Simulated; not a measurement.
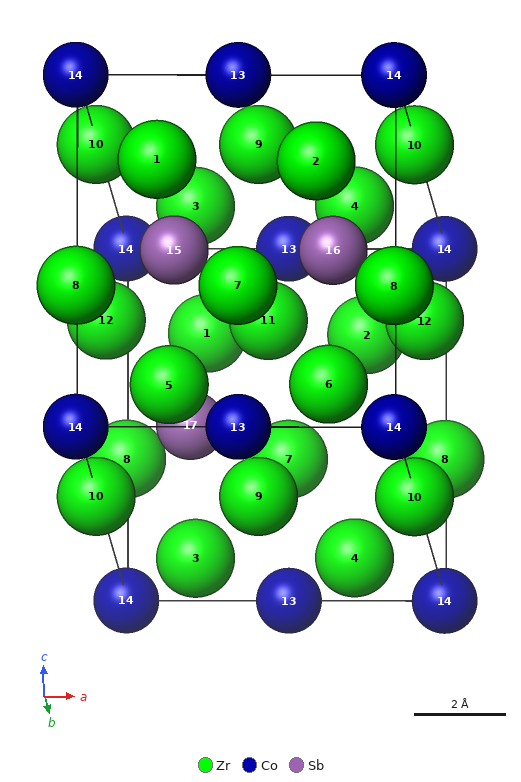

**Figure 1.** The structure as given in the input (spheres-only view of the cell of the calculation, seen at an oblique angle; atoms are numbered from 1 in the order of the input).

## Run report: Zr12Co2Sb3, density-of-states calculation

The run: density-of-states calculation of Zr12Co2Sb3 (17 atoms in the cell). Method and program: DFT PBE, scalar-relativistic, plane waves, PAW, no spin polarisation.

The structure was built on a prototype by a generator; it need not be a known phase. It belongs to a series of runs on one base structure; here: 1 of 4 Sb atoms taken out at random, relaxed. Figures and captions count atoms from 1; the log counts them from 0 in places.

The input
```yaml
crystal:
  lattice:
    - [2.4e-05, 0.000114, -7.137682]
    - [3.890961, -6.74126, 0.000101]
    - [-7.782434, -0.000291, 2.0e-05]
  atoms:
    - { symbol: Zr, position: [0.2496990006, 0.9991549263, 0.7598351873] }
    - { symbol: Zr, position: [0.7498819776, 0.9992474307, 0.7561011475] }
    - { symbol: Zr, position: [0.2497568483, 0.7625724826, 0.0033769964] }
    - { symbol: Zr, position: [0.7499002663, 0.7587860068, 0.0032416371] }
    - { symbol: Zr, position: [0.2497658371, 0.2426099675, 0.2400434839] }
    - { symbol: Zr, position: [0.7498463809, 0.2461804913, 0.2435108159] }
    - { symbol: Zr, position: [0.5041457549, 0.0005340003, 0.4025167983] }
    - { symbol: Zr, position: [0.9954207451, 0.0010418225, 0.4027452465] }
    - { symbol: Zr, position: [0.5048455511, 0.4039921762, 0.0022088393] }
    - { symbol: Zr, position: [0.9947573078, 0.4036822323, 0.0016799412] }
    - { symbol: Zr, position: [0.5043185473, 0.6002983222, 0.5990980315] }
    - { symbol: Zr, position: [0.995258605, 0.6000232935, 0.599331767] }
    - { symbol: Co, position: [0.5052704877, 0.0015354965, 0.0011908995] }
    - { symbol: Co, position: [0.9943311911, 0.0016727959, 0.0012619054] }
    - { symbol: Sb, position: [0.2500758967, 0.3348747539, 0.6679864185] }
    - { symbol: Sb, position: [0.7495811968, 0.3347199661, 0.6675100571] }
    - { symbol: Sb, position: [0.2492723996, 0.6679958183, 0.3344091615] }
basis:
  ecutwfc: 420
kpoints:
  mp_grid: { grid: [4, 4, 5] }
hamiltonian:
  xc: pbe
scf:
  occupations: { method: gaussian, width: 0.1 }
  n_extra_bands: 8
output:
  forces: true
  stress: true
  eigenvalues: true
  populations: true
  dos:
    method: { smearing: { sigma: 0.1, scheme: gaussian } }
    projected: true
    de: 0.02
```

Command:
```bash
dft run input.yaml --threads 4 --pin off --max-ram 9216MiB --backend cpu --events-out ev --progress --plain --runs-dir out
```

The program's output
```
scf.n_extra_bands = 8 over 112 filled bands (N_el = 223.0): the run solves 120 bands
Engine: dft, x86_64-unknown-linux-gnu
Pseudopotentials: kind: paw
Pseudopotential: Zr, paw, valence charge 12, recommended cutoff 420 eV (normal), Zr.paw
Pseudopotential: Co, paw, valence charge 17, recommended cutoff 420 eV (normal), Co.paw
Pseudopotential: Sb, paw, valence charge 15, recommended cutoff 420 eV (normal), Sb.paw
Functional definition: PBE
  parameter kappa = 0.804
  parameter beta = 0.06672455060314922
  exchange = pbe_x(kappa = kappa, mu = beta*pi^2/3)
  correlation = pbe_c(beta = beta)
Crystal: 17 atoms, lattice volume = 374.475 Å³
Basis set: ecut = 420 eV, 7301 PW (Γ), exchange–correlation on 96×108×108 points (8 copies of the dense FFT grid, shifted against one another)
Bands: 120, of which v1, the nominal top of the filled ones, is band 112 counted from 1 (111 counted from 0)
Symmetry: 1 space group operations
Space group: P1 (ITA 1), of the structure as read, at distance tolerance 7.2e-5 Å
k-points: 42 of 80 (time reversal used)
Non-local potential: Zr, projectors of the file, l = 0: 3, l = 1: 2, l = 2: 2, l = 3: 2
Non-local potential: Co, projectors of the file, l = 0: 3, l = 1: 2, l = 2: 3, l = 3: 1
Non-local potential: Sb, projectors of the file, l = 0: 2, l = 1: 2, l = 2: 2, l = 3: 2
PAW form: soft (Blöchl's): semilocal exchange-correlation on the pseudo side does not see the compensation charge
PAW one-centre angular grid: Zr, 590 points (default); XC on 64 Gauss nodes
PAW one-centre angular grid: Co, 590 points (default); XC on 64 Gauss nodes
PAW one-centre angular grid: Sb, 590 points (default); XC on 64 Gauss nodes
Initial density: superposition of atomic densities (neutral atoms: chi_scale 0, normalization atom), corrected by the library's trained network
Initial wavefunctions: pseudopotential atomic-orbital guess
Functional: x = pbe(κ = 0.804, μ = 0.2195149727645171), c = pbe(β = 0.06672455060314922)
SCF iter   1: F=—  HF=-79918.319998 eV  |F-HF|=—  |Δ(HF+E_count)|=         —  Δρ=7.53e-3  dr2=2.93e-1  ethr=1.77e-3  ⟨swp⟩=6.1  Hψ=18515  notcnv=0
preconditioner: auto → Kerker (q_TF=auto, 2.502 Å⁻¹)  [metal: Δε(μ)=0.011 eV  Ē_g=3.142 eV  σ=0.100 eV  W_gap=0.06  n_scr=94 (ndim 8)  ℏωp=17.3 eV  f_vac=0.000  D(μ)=14.24/eV (n_scr^D=130)]
SCF iter   2: F=—  HF=-79918.309455 eV  |F-HF|=—  |Δ(HF+E_count)|=   1.05e-2  Δρ=2.37e-3  dr2=5.82e-2  ethr=1.31e-4  ⟨swp⟩=1.5  Hψ=6343  notcnv=0  defer=3
SCF iter   3: F=—  HF=-79918.301809 eV  |F-HF|=—  |Δ(HF+E_count)|=   7.65e-3  Δρ=1.45e-3  dr2=1.49e-2  ethr=2.61e-5  ⟨swp⟩=2.0  Hψ=6393  notcnv=0  defer=3
SCF iter   4: F=—  HF=-79918.299940 eV  |F-HF|=—  |Δ(HF+E_count)|=   1.87e-3  Δρ=6.86e-4  dr2=2.22e-3  ethr=6.70e-6  ⟨swp⟩=2.0  Hψ=6565  notcnv=0  defer=3
SCF iter   5: F=—  HF=-79918.299734 eV  |F-HF|=—  |Δ(HF+E_count)|=   2.06e-4  Δρ=3.23e-4  dr2=4.37e-4  ethr=9.97e-7  ⟨swp⟩=2.0  Hψ=6181  notcnv=0  defer=3
SCF iter   6: F=—  HF=-79918.299690 eV  |F-HF|=—  |Δ(HF+E_count)|=   4.32e-5  Δρ=1.11e-4  dr2=6.61e-5  ethr=1.96e-7  ⟨swp⟩=2.0  Hψ=6132  notcnv=0  defer=3
SCF iter   7: F=—  HF=-79918.300404 eV  |F-HF|=—  |Δ(HF+E_count)|=   7.14e-4  Δρ=4.39e-5  dr2=8.32e-6  ethr=2.96e-8  ⟨swp⟩=2.0  Hψ=6419  notcnv=0  defer=3
SCF iter   8: F=—  HF=-79918.300404 eV  |F-HF|=—  |Δ(HF+E_count)|=   4.10e-7  Δρ=3.51e-5  dr2=4.47e-6  ethr=3.73e-9  ⟨swp⟩=2.0  Hψ=6188  notcnv=0  defer=3
SCF iter   9: F=—  HF=-79918.300404 eV  |F-HF|=—  |Δ(HF+E_count)|=   1.49e-7  Δρ=1.90e-5  dr2=1.15e-6  ethr=2.00e-9  ⟨swp⟩=2.0  Hψ=6176  notcnv=0  defer=3
SCF iter  10: F=-79918.300404 eV  HF=-79918.300404 eV  |F-HF|=2.44e-8  |Δ(HF+E_count)|=   3.93e-8  Δρ=3.41e-6  dr2=4.27e-8  ethr=4.48e-11  ⟨swp⟩=4.2  Hψ=20401  notcnv=0
SCF 1 converged in 10 iterations: F = -79918.300404 eV  dr2 = 4.27e-8
  greatest PAW one-centre occupation: 1.000 electrons in one spin orbital (limit 2), on the Co atom at site 13 (counted from 0), in its partial waves of l = 0
```

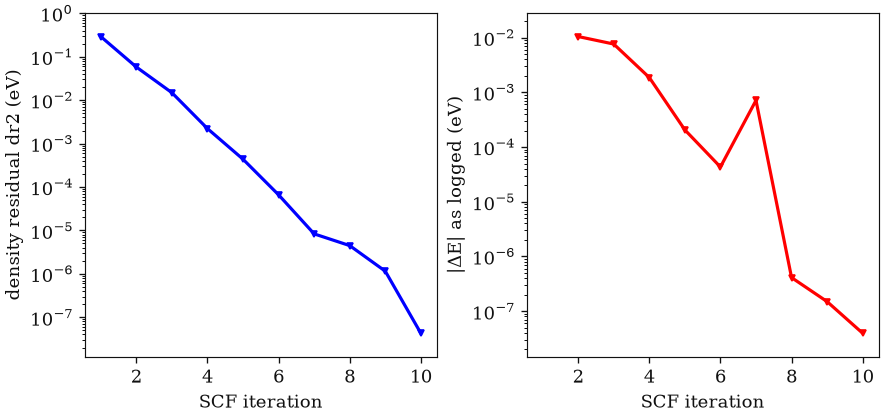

**Figure 2.** Convergence of the self-consistent field: density residual dr2 and size of the energy change against the SCF iteration. The residual falls at every step.

```
SCF converged after 10 iterations
Free energy (F): -79918.300404 eV
Harris-Foulkes:  -79918.300404 eV  (|F-HF|=2.44e-8)
Internal energy: -79918.227840 eV  (E = F + TS)
E sigma→0 (E₀):  -79918.264122 eV
Entropy (-TS):   -0.072563 eV (-4.268 meV/atom)
Fermi energy:    13.926478 eV
--- Per-component energies (eV) ---
  E_band       = -2141.269540
  E_kinetic    = 5537.111896
  E_local      = -21187.985812  (includes V_loc(G=0)·N_el)
  E_nonlocal   = 2959.026752
  E_hartree    = 8496.649960
  E_xc         = -2677.570617
  E_vxc        = -2996.667736  (∫ρ·V_xc dr)
  E_paw        = -52215.207440  (= ΣΔE_a)
  E_vpaw       = -3446.072169  (= ΣTr[D̂ρ^β])
  E_aug_tail   = 0.000446  (compensation charges beyond the density's cutoff)
  E_ewald      = -20830.253026
  E_smearing   = -0.072563  (= −TS)
  E_closure    = -0.000000  (closes the sum)
  Σ components = -79918.300404   (vs F -79918.300404, Δ=0.00e0)
--- Forces (eV/Å), atoms counted from 1 ---
  atom   1  Zr     0.05618665    -0.00576251    -0.00439322
  atom   2  Zr     0.04669236     0.01712766     0.00429051
  atom   3  Zr    -0.03163152     0.05051843    -0.00232653
  atom   4  Zr    -0.04388289     0.02479336     0.00415106
  atom   5  Zr    -0.03351623    -0.05054293    -0.00342044
  atom   6  Zr    -0.01720699    -0.05256106     0.00410401
  atom   7  Zr    -0.00953011    -0.00016698     0.00831330
  atom   8  Zr    -0.00967792     0.00054285    -0.00732105
  atom   9  Zr     0.00370738    -0.00470129     0.02645210
  atom  10  Zr     0.00284351    -0.00636977    -0.02397264
  atom  11  Zr     0.01143174     0.01261510     0.01910388
  atom  12  Zr     0.01204771     0.01112132    -0.01764342
  atom  13  Co     0.00659743     0.00238891    -0.00036407
  atom  14  Co     0.00615461     0.00563666     0.00033863
  atom  15  Sb     0.00200945    -0.00177768     0.00764499
  atom  16  Sb    -0.00255449    -0.00180016    -0.00281833
  atom  17  Sb     0.00032929    -0.00106071    -0.01214105
  max |Σ_I F_I| component: 2.26e-6 eV/Å
--- Stress (GPa, compression-positive) ---
       -0.191992      -0.017584      -0.000336
       -0.017583      -0.199932       0.001472
       -0.000336       0.001472      -0.025320
  P = ⅓ Tr σ = -0.1391 GPa (-1.391 kbar)
--- Band table (eV; the first three rows and the last of 42) ---
  k-point 0: bands = ["-80.8341", "-80.8324", "-44.2819", "-44.2773", "-44.0501", "-44.0494", "-44.0482", "-44.0478", "-34.9805", "-34.9692", "-34.9689", "-34.9589", "-34.9564", "-34.9560", "-34.6411", "-34.6224", "-34.6157", "-34.6150", "-34.6003", "-34.5986", "-14.8702", "-14.8701", "-14.8530", "-14.8524", "-14.8523", "-14.8450", "-14.8450", "-14.8396", "-14.8395", "-14.8183", "-14.8047", "-14.8045", "-14.7966", "-14.7963", "-14.7786", "-13.2305", "-13.1994", "-13.1991", "-13.1413", "-13.1266", "-13.1187", "-13.1032", "-13.1029", "-13.1018", "-13.1015", "-13.0626", "-13.0625", "-12.9825", "-12.9822", "-12.9578", "-12.9352", "-12.8875", "-12.8781", "-12.8775", "-12.7590", "-12.7586", "-12.7395", "-12.7159", "-12.6506", "-12.6503", "-12.6314", "-12.6072", "-12.6067", "-12.5736", "-12.5728", "-12.5682", "-12.5203", "-12.5195", "-12.5161", "-12.5154", "-12.4951", "3.3516", "4.2827", "4.6927", "8.9679", "9.3025", "9.3801", "9.3806", "10.1984", "10.2002", "10.7766", "10.7792", "10.8118", "10.8917", "11.0674", "11.4696", "11.4700", "11.5771", "11.5779", "11.6902", "11.6904", "11.8027", "11.9560", "11.9566", "11.9654", "11.9670", "12.3293", "12.4794", "12.5178", "12.7469", "12.7485", "12.9828", "13.1161", "13.2919", "13.2950", "13.5931", "13.5960", "13.7783", "13.7820", "14.0425", "14.1400", "14.1430", "14.1563", "14.3562", "14.3575", "14.6247", "14.6265", "14.6700", "14.6706", "14.6734"]
  k-point 1: bands = ["-80.8341", "-80.8324", "-44.2819", "-44.2773", "-44.0501", "-44.0494", "-44.0482", "-44.0478", "-34.9792", "-34.9699", "-34.9694", "-34.9586", "-34.9566", "-34.9561", "-34.6423", "-34.6232", "-34.6150", "-34.6142", "-34.6000", "-34.5985", "-14.8700", "-14.8693", "-14.8536", "-14.8520", "-14.8518", "-14.8452", "-14.8447", "-14.8401", "-14.8394", "-14.8182", "-14.8056", "-14.8048", "-14.7970", "-14.7965", "-14.7787", "-13.2204", "-13.2027", "-13.1952", "-13.1535", "-13.1394", "-13.1272", "-13.1164", "-13.1047", "-13.1018", "-13.0778", "-13.0518", "-13.0245", "-13.0179", "-12.9788", "-12.9448", "-12.9210", "-12.8958", "-12.8828", "-12.8803", "-12.8292", "-12.7445", "-12.7024", "-12.6898", "-12.6678", "-12.6561", "-12.6297", "-12.5927", "-12.5826", "-12.5803", "-12.5742", "-12.5727", "-12.5440", "-12.5219", "-12.5190", "-12.5129", "-12.4942", "3.4074", "4.2338", "4.6879", "8.9989", "9.0368", "9.2772", "9.5515", "10.1898", "10.2992", "10.6817", "10.7278", "10.8098", "10.8646", "10.9576", "11.4983", "11.5944", "11.6252", "11.6833", "11.6895", "11.7266", "11.8717", "11.9301", "11.9539", "12.0001", "12.0827", "12.4492", "12.4539", "12.5843", "12.7845", "12.8584", "12.9580", "13.0474", "13.1623", "13.3186", "13.3391", "13.5669", "13.5813", "13.6733", "13.9588", "13.9815", "14.1329", "14.2247", "14.2613", "14.6288", "14.6650", "14.7200", "14.7688", "14.7905", "14.8886"]
  k-point 2: bands = ["-80.8341", "-80.8324", "-44.2819", "-44.2773", "-44.0501", "-44.0494", "-44.0482", "-44.0478", "-34.9760", "-34.9723", "-34.9701", "-34.9581", "-34.9571", "-34.9561", "-34.6441", "-34.6239", "-34.6144", "-34.6129", "-34.5997", "-34.5982", "-14.8695", "-14.8679", "-14.8542", "-14.8518", "-14.8510", "-14.8454", "-14.8441", "-14.8410", "-14.8392", "-14.8180", "-14.8075", "-14.8049", "-14.7978", "-14.7967", "-14.7788", "-13.2050", "-13.1972", "-13.1877", "-13.1676", "-13.1563", "-13.1448", "-13.1133", "-13.1018", "-13.0956", "-13.0644", "-13.0531", "-13.0505", "-12.9917", "-12.9699", "-12.9282", "-12.9112", "-12.9024", "-12.8964", "-12.8840", "-12.8556", "-12.7447", "-12.7019", "-12.6731", "-12.6728", "-12.6274", "-12.6134", "-12.6061", "-12.5929", "-12.5827", "-12.5784", "-12.5749", "-12.5474", "-12.5329", "-12.5229", "-12.5078", "-12.4945", "3.5144", "4.1395", "4.6804", "8.7428", "9.0600", "9.1152", "9.8787", "10.1672", "10.4175", "10.4285", "10.5953", "10.7782", "10.8380", "10.9480", "11.4681", "11.6017", "11.6436", "11.7649", "11.8406", "11.8861", "11.9202", "11.9675", "11.9692", "12.0578", "12.2061", "12.3960", "12.6148", "12.7518", "12.8578", "12.8731", "13.0159", "13.0327", "13.1343", "13.1891", "13.2011", "13.3285", "13.5317", "13.6436", "13.6579", "13.7751", "14.1056", "14.2343", "14.3449", "14.6705", "14.7033", "14.8469", "14.8837", "14.9833", "15.0812"]
  k-point 41: bands = ["-80.8341", "-80.8324", "-44.2808", "-44.2784", "-44.0501", "-44.0493", "-44.0483", "-44.0479", "-34.9683", "-34.9666", "-34.9652", "-34.9647", "-34.9631", "-34.9618", "-34.6427", "-34.6257", "-34.6132", "-34.6113", "-34.6011", "-34.5992", "-14.8659", "-14.8654", "-14.8519", "-14.8508", "-14.8485", "-14.8451", "-14.8443", "-14.8422", "-14.8384", "-14.8179", "-14.8111", "-14.8088", "-14.7975", "-14.7957", "-14.7852", "-13.1679", "-13.1656", "-13.1486", "-13.1350", "-13.1103", "-13.1078", "-13.0835", "-13.0780", "-13.0691", "-13.0569", "-13.0567", "-13.0396", "-13.0261", "-13.0234", "-13.0089", "-13.0082", "-12.9872", "-12.9613", "-12.8606", "-12.8147", "-12.7103", "-12.6803", "-12.6765", "-12.6392", "-12.6124", "-12.6077", "-12.5956", "-12.5895", "-12.5827", "-12.5710", "-12.5619", "-12.5556", "-12.5521", "-12.5466", "-12.5402", "-12.5298", "3.9966", "4.0171", "4.1613", "9.2011", "9.2980", "9.6636", "9.8193", "10.2065", "10.3386", "10.6166", "10.6524", "10.7348", "10.9251", "11.0225", "11.4036", "11.5174", "11.5742", "11.7784", "11.8000", "11.8510", "11.9111", "11.9216", "11.9578", "11.9663", "12.2974", "12.5621", "12.6040", "12.7556", "12.7639", "12.8297", "12.8387", "13.0434", "13.1039", "13.2773", "13.3854", "13.4773", "13.5298", "13.5436", "13.5776", "13.7960", "13.8703", "13.9070", "13.9709", "14.0953", "14.1124", "14.1835", "14.5223", "14.6222", "14.9279"]
--- Löwdin populations: 17 sites ---
  site symbol       q [e]
     0     Zr     11.8965
     1     Zr     11.9408
     2     Zr     11.8960
     3     Zr     11.9420
     4     Zr     11.8954
     5     Zr     11.9420
     6     Zr     11.8706
     7     Zr     11.8707
     8     Zr     11.8706
     9     Zr     11.8707
    10     Zr     11.8706
    11     Zr     11.8709
    12     Co     16.7357
    13     Co     16.7355
    14     Sb     15.0892
    15     Sb     15.0384
    16     Sb     15.1352
  spilling = 0.006858 (of n_electrons = 223.000000)
```

File populations.tsv
```
# site	symbol	l	j	q
# orbitals = lowdin
# n_electrons = 223.000000
# spilling = 0.006858
0	Zr	0_4S	-	1.950101
0	Zr	0_5S	-	0.754361
0	Zr	1_4P	-	5.981851
0	Zr	2_4D	-	3.210190
1	Zr	0_4S	-	1.950419
1	Zr	0_5S	-	0.831739
1	Zr	1_4P	-	5.977114
1	Zr	2_4D	-	3.181503
2	Zr	0_4S	-	1.950063
2	Zr	0_5S	-	0.754407
2	Zr	1_4P	-	5.981844
2	Zr	2_4D	-	3.209695
3	Zr	0_4S	-	1.950393
3	Zr	0_5S	-	0.831581
3	Zr	1_4P	-	5.977071
3	Zr	2_4D	-	3.182989
4	Zr	0_4S	-	1.950111
4	Zr	0_5S	-	0.754179
4	Zr	1_4P	-	5.981875
4	Zr	2_4D	-	3.209207
5	Zr	0_4S	-	1.950394
5	Zr	0_5S	-	0.831543
5	Zr	1_4P	-	5.977099
5	Zr	2_4D	-	3.182982
6	Zr	0_4S	-	1.956590
6	Zr	0_5S	-	0.708319
6	Zr	1_4P	-	5.984007
6	Zr	2_4D	-	3.221690
7	Zr	0_4S	-	1.956533
7	Zr	0_5S	-	0.707904
7	Zr	1_4P	-	5.983983
7	Zr	2_4D	-	3.222259
8	Zr	0_4S	-	1.956605
8	Zr	0_5S	-	0.708974
8	Zr	1_4P	-	5.984023
8	Zr	2_4D	-	3.221018
9	Zr	0_4S	-	1.956543
9	Zr	0_5S	-	0.708559
9	Zr	1_4P	-	5.984000
9	Zr	2_4D	-	3.221592
10	Zr	0_4S	-	1.956588
10	Zr	0_5S	-	0.708579
10	Zr	1_4P	-	5.984021
10	Zr	2_4D	-	3.221461
11	Zr	0_4S	-	1.956532
11	Zr	0_5S	-	0.708133
11	Zr	1_4P	-	5.983996
11	Zr	2_4D	-	3.222198
12	Co	0_3S	-	1.973723
12	Co	0_4S	-	0.839550
12	Co	1_3P	-	5.990375
12	Co	2_3D	-	7.932043
13	Co	0_3S	-	1.973688
13	Co	0_4S	-	0.839402
13	Co	1_3P	-	5.990362
13	Co	2_3D	-	7.932092
14	Sb	0_5S	-	1.472522
14	Sb	1_5P	-	3.624746
14	Sb	2_4D	-	9.991886
15	Sb	0_5S	-	1.449443
15	Sb	1_5P	-	3.597849
15	Sb	2_4D	-	9.991091
16	Sb	0_5S	-	1.466507
16	Sb	1_5P	-	3.677470
16	Sb	2_4D	-	9.991184
```

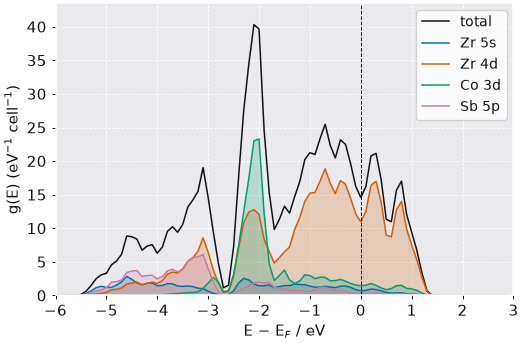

**Figure 3.** Density of states (projected on Löwdin-orthogonalised atomic shells), with energies from the Fermi level. There are states at the Fermi level: a metal at this level of theory.

Summary

```json
{"quantity": "outcome", "value": "converged"}
{"quantity": "space group (tolerance 0.01 Å)", "value": "P-6 (174)"}
{"quantity": "electrons treated", "value": "223"}
{"quantity": "free energy", "value": "−79918.3004 eV"}
{"quantity": "Fermi energy", "value": "13.926 eV"}
{"quantity": "gap on the k-point mesh", "value": "none (metallic)"}
{"quantity": "pressure", "value": "−0.14 GPa"}
{"quantity": "largest force (length of the vector)", "value": "0.061 eV/Å"}
{"quantity": "hardware", "value": "4 threads of Intel Xeon (Granite Rapids), 96 GiB of memory available, shared host"}
{"quantity": "wall time", "value": "40 s (CPU time 2.6 min)"}
{"quantity": "peak memory", "value": "2.1 GiB"}
```

Remarks

The run has no spin polarisation, so a magnetic state may lie lower.
